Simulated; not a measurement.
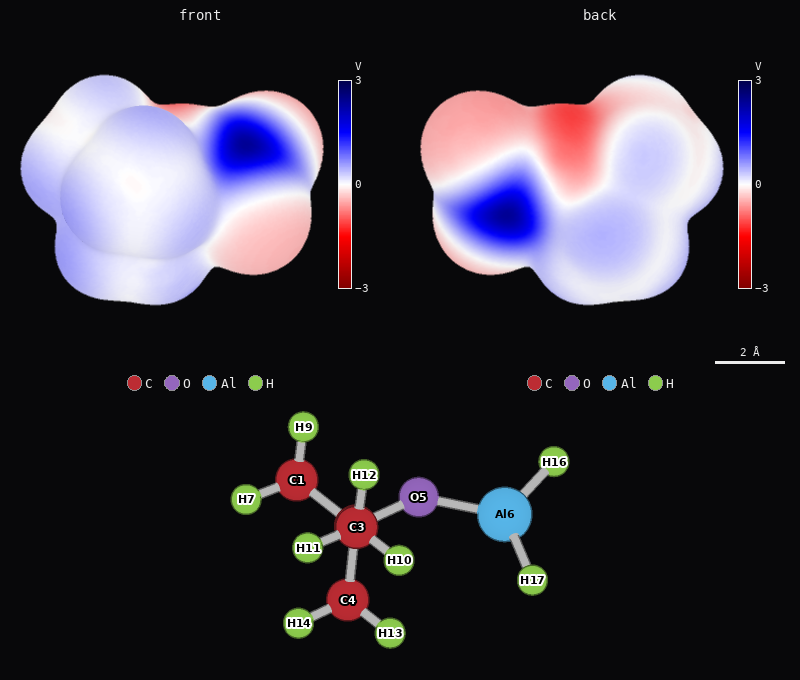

C4H11AlO. The molecular electrostatic potential painted on the density surface at 0.001 e/bohr³, seen from the front and from behind; red is negative and blue positive. The bare structure is drawn below in the same view.

Geometry: PBE0-D4/def2-TZVP.

These are results of RKS PBE0-D4/def2-TZVPP, not measurements.

```yaml
atoms:
  - { symbol: C, position_ang: [-0.3855, -1.7558, -0.3163] }
  - { symbol: C, position_ang: [-0.0031, -0.2934, -0.1430] }
  - { symbol: C, position_ang: [1.5059, -0.1552, 0.0166] }
  - { symbol: C, position_ang: [-0.4861, 0.5258, -1.3334] }
  - { symbol: O, position_ang: [-0.6413, 0.1680, 1.0313] }
  - { symbol: Al, position_ang: [-0.7511, 1.5979, 1.9155] }
  - { symbol: H, position_ang: [0.0758, -2.1799, -1.2112] }
  - { symbol: H, position_ang: [-1.4696, -1.8525, -0.4038] }
  - { symbol: H, position_ang: [-0.0604, -2.3342, 0.5509] }
  - { symbol: H, position_ang: [1.7831, 0.8947, 0.1462] }
  - { symbol: H, position_ang: [2.0322, -0.5381, -0.8610] }
  - { symbol: H, position_ang: [1.8442, -0.7160, 0.8911] }
  - { symbol: H, position_ang: [-0.2169, 1.5784, -1.2088] }
  - { symbol: H, position_ang: [-0.0388, 0.1704, -2.2647] }
  - { symbol: H, position_ang: [-1.5723, 0.4519, -1.4246] }
  - { symbol: H, position_ang: [-1.6500, 1.5327, 3.2108] }
  - { symbol: H, position_ang: [0.0148, 2.9050, 1.4446] }
```

Describe the electrostatic potential map.

Answer. The most negative region (about −1.1 V) lies over O5, the most positive (about +2.3 V) over Al6. O5 is a likely acceptor of a hydrogen bond.

Run time: the PBE0-D4/def2-TZVPP single point behind this (17 atoms in its input) took 11 s on one NVIDIA H100 GPU, with 2 threads (processor not recorded). Command: `dft run in.yaml --threads 2 --pin off --events-out ev --progress --plain --max-ram 32768MiB --backend cuda --devices 0, --max-vram 18GiB`. The GPU was shared with other jobs. The program was a development build.
